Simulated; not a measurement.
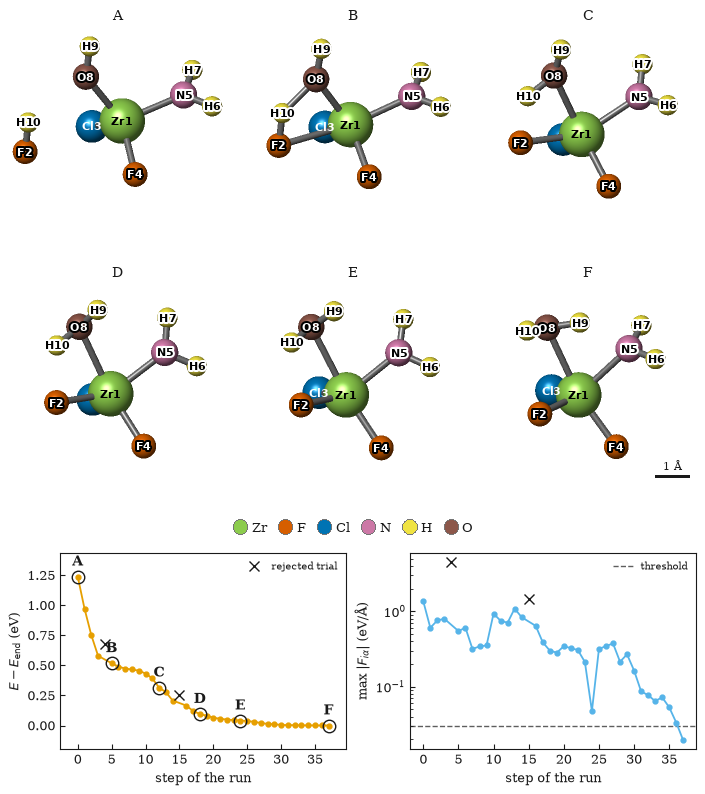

Frames of a relaxation of ZrNH$_{4}$OClF$_{2}$, marked on the history of the run. The picture is a ball-and-stick view, seen at a tilt.

The run prepares an end point of a later path (reaction) calculation, from a guessed geometry.

Computed with RKS LDA/def2-SVP. Set-up: no spin polarisation; force threshold 0.03 eV/Å; at most 50 steps.

Q: Describe the path.

A: H10 moves most after the best rigid fit: 1.69 Å. By element the largest moves are H 1.69 Å, F 1.39 Å, N 0.99 Å, Zr 0.65 Å, O 0.65 Å, Cl 0.41 Å. Some distances before and after: F2–H10 0.938 → 2.506 Å, Zr1–F2 3.165 → 1.908 Å, O8–H10 2.195 → 0.979 Å, Zr1–O8 2.021 → 2.293 Å. New bonds form, among them: O8–H10 (2.19 → 0.98 Å), Zr1–F2 (3.17 → 1.91 Å). Bonds break, among them: F2–H10 (0.94 → 2.51 Å). Bond angles that change, for instance: Zr1–O8–H9 137.4° → 80.3°, F4–Zr1–O8 112.5° → 159.5°, N5–Zr1–O8 107.8° → 69.6°. After 35 accepted moves (37 points after the start) the energy has fallen by 1.238 eV. Largest force component: 1.4 eV/Å at the start, 0.019 eV/Å at the end. The line search rejected the trial steps at points 4, 15 of the run. From step 0 to 5: H10 moves most (0.65 Å), energy −0.721 eV. From step 5 to 12: H10 moves most (0.61 Å), energy −0.203 eV. From step 12 to 18: H7 moves most (0.65 Å), energy −0.219 eV. From step 18 to 24: H6 moves most (0.39 Å), energy −0.054 eV. From step 24 to 37: H6 moves most (0.67 Å), energy −0.041 eV.

Timing: the LDA/def2-SVP relaxation behind this (10 atoms in its input) took 32 s of wall time on 4 threads of Intel Xeon Platinum 8581C (Emerald Rapids), with a peak memory of 0.21 GiB. The command was `dft run input.yaml --threads 4 --pin off --max-ram 5120MiB --backend cpu --events-out ev --progress --plain --runs-dir out`. The host was shared, and the program was a development build.
